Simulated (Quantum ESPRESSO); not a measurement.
# 1T-SnS2, 1 layer, rectangular cell: a series in strain along the first axis, part 2 of 7

Wanted: a table for 1T-SnS2, 1 layer, rectangular cell against strain along the first axis, and what can be fitted to it.

Quantum ESPRESSO 7.5; plane-wave DFT, PBE, GBRV ultrasoft pseudopotentials.

So far. Step 2 (Relaxing cell and ions of the reference):  The last row is no step: it is a fresh SCF in the final cell with a new plane-wave basis, +9 meV from the row before.

## Step 3: Relaxing the ions, -4 %

The input, m0.relax.in:

```
&control
  prefix = 'm0.relax'
  outdir = './out'
  pseudo_dir = './pseudo'
  nstep = 40
  forc_conv_thr = 0.0003
  calculation = 'relax'
  tstress = .true.
/
&system
  ibrav = 0
  nat = 6
  ntyp = 2
  ecutwfc = 50
  ecutrho = 250
  occupations = 'smearing'
  smearing = 'fd'
  degauss = 0.002
/
&electrons
  conv_thr = 1e-09
  mixing_beta = 0.4
  electron_maxstep = 120
  mixing_mode = 'plain'
/
&ions
/
ATOMIC_SPECIES
  S   32.0600  s_pbe_v1.4.uspp.F.UPF
  Sn  118.7100  sn_pbe_v1.4.uspp.F.UPF
CELL_PARAMETERS angstrom
  3.53191386336000 0.00000000000000 0.00000000000000
  0.00000000000000 6.37218144800000 0.00000000000000
  0.00000000000000 0.00000000000000 16.81516684300000
ATOMIC_POSITIONS crystal
  S   0.500000000000 0.166717881100 0.411624901900
  S   0.000000000100 0.666717886100 0.411624856900
  Sn  0.000000000000 0.000000000000 0.500000000000
  Sn  0.500000000000 0.500000000000 0.500000000000
  S   0.000000000000 0.333282113900 0.588375143100
  S   0.500000000000 0.833282118900 0.588375098100
K_POINTS automatic
  8 4 1 0 0 0
```

Command:

```
OMP_NUM_THREADS=1 mpirun -n 4 pw.x -nk 2 -in m0.relax.in > m0.relax.out
```

Log:

```text
[banner, memory and clock lines left out]
Program PWSCF v.7.5 starts
[citation notice left out]

[...]
Message from routine setup:
[...]
bravais-lattice index     =            0
     lattice parameter (alat)  =       6.6743  a.u.
     unit-cell volume          =    2553.8537 (a.u.)^3
     number of atoms/cell      =            6
     number of atomic types    =            2
     number of electrons       =        52.00
     number of Kohn-Sham states=           31
     kinetic-energy cutoff     =      50.0000  Ry
     charge density cutoff     =     250.0000  Ry
     scf convergence threshold =      1.0E-09
     mixing beta               =       0.4000
     number of iterations used =            8  plain     mixing
     energy convergence thresh.=      1.0E-04
     force convergence thresh. =      3.0E-04
     Exchange-correlation=  SLA  PW   PBX  PBC
                           (   1   4   3   4   0   0   0)
     nstep                     =           40

[...]
PseudoPot. # 1 for S  read from file:
     ./pseudo/s_pbe_v1.4.uspp.F.UPF
     Pseudo is Ultrasoft + core correction, Zval =  6.0
     Generated by new atomic code, or converted to UPF format
     Using radial grid of  907 points,  6 beta functions with:
                l(1) =   0
                l(2) =   0
                l(3) =   1
                l(4) =   1
                l(5) =   2
                l(6) =   2
     Q(r) pseudized with  8 coefficients,  rinner =    1.300   1.300   1.300
                                                       1.300   1.300

     PseudoPot. # 2 for Sn read from file:
     ./pseudo/sn_pbe_v1.4.uspp.F.UPF
     Pseudo is Ultrasoft + core correction, Zval = 14.0
     Generated by new atomic code, or converted to UPF format
     Using radial grid of  891 points,  6 beta functions with:
                l(1) =   0
                l(2) =   0
                l(3) =   1
                l(4) =   1
                l(5) =   2
                l(6) =   2
     Q(r) pseudized with  8 coefficients,  rinner =    1.350   1.350   1.350
                                                       1.350   1.350

     atomic species   valence    mass     pseudopotential
     S                 6.00    32.06000     S ( 1.00)
     Sn               14.00   118.71000     Sn( 1.00)

      4 Sym. Ops., with inversion, found

[...]
number of k points=    15  Fermi-Dirac smearing, width (Ry)=  0.0020
[...]
Dense  grid:   170519 G-vectors     FFT dimensions: (  36,  64, 160)

     Smooth grid:   121807 G-vectors     FFT dimensions: (  32,  60, 144)

     Check: negative core charge=   -0.000001

     Initial potential from superposition of free atoms

     starting charge      49.9998, renormalised to      52.0000

     negative rho (up, down):  2.591E-04 0.000E+00
     Starting wfcs are   34 randomized atomic wfcs

     per-process dynamical memory:    96.1 Mb

     Self-consistent Calculation

     iteration #  1     ecut=    50.00 Ry     beta= 0.40
     Davidson diagonalization with overlap
     ethr =  1.00E-02,  avg # of iterations =  3.0

     negative rho (up, down):  1.094E-04 0.000E+00

     total energy              =    -414.81177768 Ry
     estimated scf accuracy    <       1.06283684 Ry

     iteration #  2     ecut=    50.00 Ry     beta= 0.40
[...]
negative rho (up, down):  2.092E-04 0.000E+00

[...]
total energy              =    -415.01336257 Ry
     estimated scf accuracy    <       0.16098799 Ry

     iteration #  3     ecut=    50.00 Ry     beta= 0.40
[...]
negative rho (up, down):  3.188E-04 0.000E+00

[...]
total energy              =    -415.03305874 Ry
     estimated scf accuracy    <       0.01807011 Ry

     iteration #  4     ecut=    50.00 Ry     beta= 0.40
[...]
negative rho (up, down):  3.992E-04 0.000E+00

[...]
total energy              =    -415.03594034 Ry
     estimated scf accuracy    <       0.00443216 Ry

     iteration #  5     ecut=    50.00 Ry     beta= 0.40
[...]
negative rho (up, down):  4.284E-04 0.000E+00

[...]
total energy              =    -415.03663996 Ry
     estimated scf accuracy    <       0.00256838 Ry

     iteration #  6     ecut=    50.00 Ry     beta= 0.40
[...]
negative rho (up, down):  4.443E-04 0.000E+00

[...]
total energy              =    -415.03697551 Ry
     estimated scf accuracy    <       0.00010573 Ry

[...]
iteration # 11     ecut=    50.00 Ry     beta= 0.40
[...]
negative rho (up, down):  4.546E-04 0.000E+00

[...]
total energy              =    -415.03706266 Ry
     estimated scf accuracy    <       0.00000013 Ry

     iteration # 12     ecut=    50.00 Ry     beta= 0.40
[...]
negative rho (up, down):  4.550E-04 0.000E+00

[...]
total energy              =    -415.03706271 Ry
     estimated scf accuracy    <       0.00000002 Ry

     iteration # 13     ecut=    50.00 Ry     beta= 0.40
[...]
negative rho (up, down):  4.552E-04 0.000E+00

[...]
total energy              =    -415.03706271 Ry
     estimated scf accuracy    <          4.2E-09 Ry

     iteration # 14     ecut=    50.00 Ry     beta= 0.40
[...]
negative rho (up, down):  4.555E-04 0.000E+00

[...]
End of self-consistent calculation

          k = 0.0000 0.0000 0.0000 ( 15311 PWs)   bands (ev):

   -22.9273 -22.8527 -22.8280 -22.7988 -22.7930 -22.7863 -22.7641 -22.7538
   -22.7346 -22.7248 -15.6897 -13.8722 -13.7903 -13.2568  -8.8432  -7.0578
    -6.5367  -4.2409  -3.9936  -3.0601  -2.6259  -2.4958  -2.3370  -2.1638
    -2.0831  -1.9292  -0.1830   0.6710   1.9296   3.0950   3.4518

          k = 0.0000 0.1386 0.0000 ( 15285 PWs)   bands (ev):

   -22.9154 -22.8620 -22.8184 -22.7937 -22.7934 -22.7778 -22.7641 -22.7612
   -22.7437 -22.7336 -15.5164 -14.3026 -13.7465 -13.2000  -8.3819  -7.0994
    -6.1459  -4.2817  -3.8222  -3.7384  -2.9512  -2.7330  -2.7291  -2.6081
    -2.0290  -1.8494   0.1061   1.1540   2.8531   3.1896   3.1945

[...]
the Fermi energy is    -1.2092 ev

!    total energy              =    -415.03706272 Ry
[...]
number of scf cycles    =   1
     number of bfgs steps    =   0

     energy             new  =    -415.0370627163 Ry

     new trust radius        =       0.0115275428 bohr
     new conv_thr            =       0.0000000010 Ry

ATOMIC_POSITIONS (crystal)
S                0.5000000000        0.1668524230        0.4112657281
S                0.0000000001        0.6668524332        0.4112656932
Sn               0.0000000000        0.0000000000        0.5000000000
Sn               0.5000000000        0.5000000000        0.5000000000
S                0.0000000000        0.3331475668        0.5887343068
S                0.5000000000        0.8331475770        0.5887342719

[...]
NEW-OLD atomic charge density approx. for the potential

     Check: negative core charge=   -0.000001

     negative rho (up, down):  4.543E-04 0.000E+00

     per-process dynamical memory:   102.4 Mb

[...]
!    total energy              =    -415.03752988 Ry
[...]
Total force =     0.017494     Total SCF correction =     0.000005
[...]
number of bfgs steps    =   1
[...]
energy             new  =    -415.0375298838 Ry
[...]
new trust radius        =       0.0126802971 bohr
[...]
!    total energy              =    -415.03789680 Ry
[...]
Total force =     0.011466     Total SCF correction =     0.000003
[...]
number of bfgs steps    =   2
[...]
energy             new  =    -415.0378967962 Ry
[...]
new trust radius        =       0.0190204457 bohr
[...]
!    total energy              =    -415.03816401 Ry
[...]
Total force =     0.002772     Total SCF correction =     0.000001
[...]
number of bfgs steps    =   3
[...]
energy             new  =    -415.0381640064 Ry
[...]
new trust radius        =       0.0056887970 bohr
[...]
!    total energy              =    -415.03818016 Ry
[...]
Total force =     0.001072     Total SCF correction =     0.000010
[...]
number of bfgs steps    =   4
[...]
energy             new  =    -415.0381801589 Ry
[...]
new trust radius        =       0.0006919687 bohr
[...]
!    total energy              =    -415.03818135 Ry
[...]
Total force =     0.000989     Total SCF correction =     0.000003
[...]
number of bfgs steps    =   5
[...]
energy             new  =    -415.0381813542 Ry
[...]
WARNING: bfgs curvature condition failed, Theta= 0.950
     new trust radius        =       0.0007611656 bohr
[...]
!    total energy              =    -415.03818268 Ry
[...]
Total force =     0.000874     Total SCF correction =     0.000000
[...]
number of bfgs steps    =   6
[...]
energy             new  =    -415.0381826811 Ry
[...]
new trust radius        =       0.0011417483 bohr
[...]
!    total energy              =    -415.03818438 Ry
[...]
Total force =     0.000680     Total SCF correction =     0.000001
[...]
number of bfgs steps    =   7
[...]
energy             new  =    -415.0381843799 Ry
[...]
new trust radius        =       0.0017126225 bohr
[...]
Self-consistent Calculation

     iteration #  1     ecut=    50.00 Ry     beta= 0.40
     Davidson diagonalization with overlap
     ethr =  1.00E-06,  avg # of iterations =  2.0

     Threshold (ethr) on eigenvalues was too large:
     Diagonalizing with lowered threshold

     Davidson diagonalization with overlap
     ethr =  1.24E-09,  avg # of iterations =  7.0

     negative rho (up, down):  4.500E-04 0.000E+00

     total energy              =    -415.03818612 Ry
     estimated scf accuracy    <       0.00000040 Ry

[...]
iteration #  7     ecut=    50.00 Ry     beta= 0.40
[...]
negative rho (up, down):  4.500E-04 0.000E+00

[...]
End of self-consistent calculation

          k = 0.0000 0.0000 0.0000 ( 15311 PWs)   bands (ev):

   -22.9067 -22.8377 -22.8128 -22.7857 -22.7746 -22.7703 -22.7494 -22.7392
   -22.7241 -22.7103 -15.5796 -13.8429 -13.7178 -13.1939  -8.8024  -7.1274
    -6.4682  -4.2668  -3.8672  -3.0971  -2.6388  -2.4461  -2.2369  -2.0979
    -2.0509  -1.8646  -0.2315   0.6296   2.0005   3.0744   3.5104

          k = 0.0000 0.1386 0.0000 ( 15285 PWs)   bands (ev):

   -22.8956 -22.8462 -22.8028 -22.7804 -22.7750 -22.7621 -22.7499 -22.7469
   -22.7330 -22.7190 -15.4077 -14.2118 -13.7175 -13.1582  -8.3488  -7.1602
    -6.0806  -4.2972  -3.6978  -3.6589  -2.9924  -2.6875  -2.6259  -2.6248
    -1.9946  -1.7948   0.0625   1.1078   2.9054   3.1607   3.2138

[...]
the Fermi energy is    -1.1072 ev

!    total energy              =    -415.03818613 Ry
     estimated scf accuracy    <          2.2E-12 Ry
     smearing contrib. (-TS)   =      -0.00000000 Ry
     internal energy E=F+TS    =    -415.03818613 Ry

     The total energy is F=E-TS. E is the sum of the following terms:
     one-electron contribution =   -1411.44040542 Ry
     hartree contribution      =     719.86232438 Ry
     xc contribution           =    -119.95811168 Ry
     ewald contribution        =     396.49800658 Ry

     convergence has been achieved in   7 iterations

     negative rho (up, down):  4.500E-04 0.000E+00

     Forces acting on atoms (cartesian axes, Ry/au):

     atom    1 type  1   force =     0.00000000    0.00017056    0.00008187
     atom    2 type  1   force =     0.00000000    0.00017052    0.00008176
     atom    3 type  2   force =     0.00000000    0.00000000    0.00000000
     atom    4 type  2   force =     0.00000000    0.00000000    0.00000000
     atom    5 type  1   force =     0.00000000   -0.00017052   -0.00008176
     atom    6 type  1   force =    -0.00000000   -0.00017056   -0.00008187

     Total force =     0.000378     Total SCF correction =     0.000002

     Computing stress (Cartesian axis) and pressure

     negative rho (up, down):  4.500E-04 0.000E+00
          total   stress  (Ry/bohr**3)                   (kbar)     P=        6.92
   0.00013590   0.00000000   0.00000000           19.99        0.00        0.00
   0.00000000   0.00002842  -0.00000085            0.00        4.18       -0.13
   0.00000000  -0.00000085  -0.00002320            0.00       -0.13       -3.41

     Energy error            =      1.8E-06 Ry
     Gradient error          =      1.7E-04 Ry/Bohr

     bfgs converged in   9 scf cycles and   8 bfgs steps
     (criteria: energy <  1.0E-04 Ry, force <  3.0E-04 Ry/Bohr)

     End of BFGS Geometry Optimization

     Final energy             =    -415.0381861349 Ry

     File ./out/m0.relax.bfgs deleted, as requested
Begin final coordinates

ATOMIC_POSITIONS (crystal)
S                0.5000000000        0.1677959852        0.4101143088
S                0.0000000001        0.6677959980        0.4101143303
Sn               0.0000000000        0.0000000000        0.5000000000
Sn               0.5000000000        0.5000000000        0.5000000000
S               -0.0000000000        0.3322040020        0.5898856697
S                0.5000000000        0.8322040148        0.5898856912
End final coordinates

[...]
```

Run time: 6.6 min. Hardware: 4 MPI ranks of Arm Neoverse V1, shared host; peak memory 0.99 GiB.

Relaxation path:

```tsv
step	energy less that of the first step (eV)	largest force (eV/Å)
1	0.0000	0.2964
2	-0.0064	0.2249
3	-0.0113	0.1474
4	-0.0150	0.0356
5	-0.0152	0.0138
6	-0.0152	0.0127
7	-0.0152	0.0112
8	-0.0153	0.0087
9	-0.0153	0.0049
```

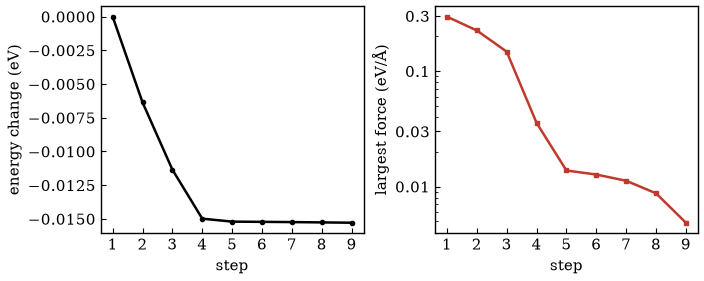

Energy and largest force along the relaxation.

The atoms that moved most (Å):

```tsv
atom	dx	dy	dz	length
S6	0.000	-0.007	0.025	0.026
S1	0.000	0.007	-0.025	0.026
S2	0.000	0.007	-0.025	0.026
S5	0.000	-0.007	0.025	0.026
```

The relaxation lowers the energy by 3 meV an atom.

This step gave:

```
free energy  : -5646.8822 eV
Fermi energy : -1.107 eV
```

(Part 2 of 7 ends here.)

[Logs are printed without paths, hosts, clocks, repeated set-up lines and the standing remarks that a program may print on its own settings, such as how far it seeks lower states.]

[Hosts, paths, dates, database ids (printed as entryN), source tags and the programs' standing remarks are cut or masked in the printed files.]

[Maps of the electrostatic potential energy from the unnamed code leave out the sawtooth potential of an applied field or a dipole correction, so their vacuum need not be flat; planar profiles and work functions include it.]
